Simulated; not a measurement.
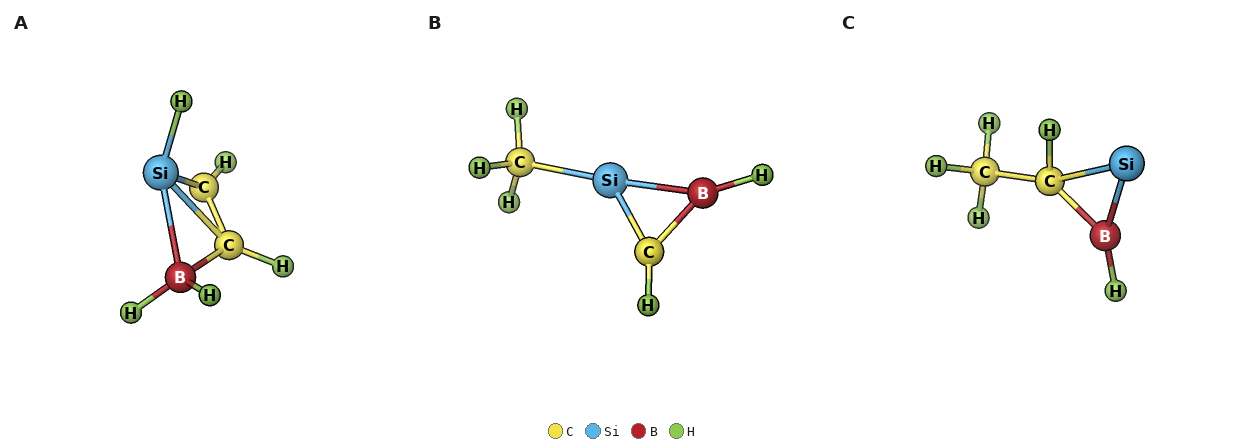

3 stationary structures of one formula. Geometries: PBE0-D4/def2-TZVP. Electronic energies: r2SCAN-D4/def2-TZVPP, without zero-point energy. No frequency run is at hand to confirm each as a minimum. Each is one conformer, not always the lowest.

Question: Which is lowest in energy, and by how much?

Answer: B is lowest; A lies 0.420 eV above it, C lies 0.581 eV above it.

Run times: 3 timed runs behind this (r2SCAN-D4/def2-TZVPP; inputs of 9 atoms) took 4 to 4.5 s of wall time each, on 2 threads of Arm Neoverse V2. The hosts were shared with other jobs. The program was a development build.
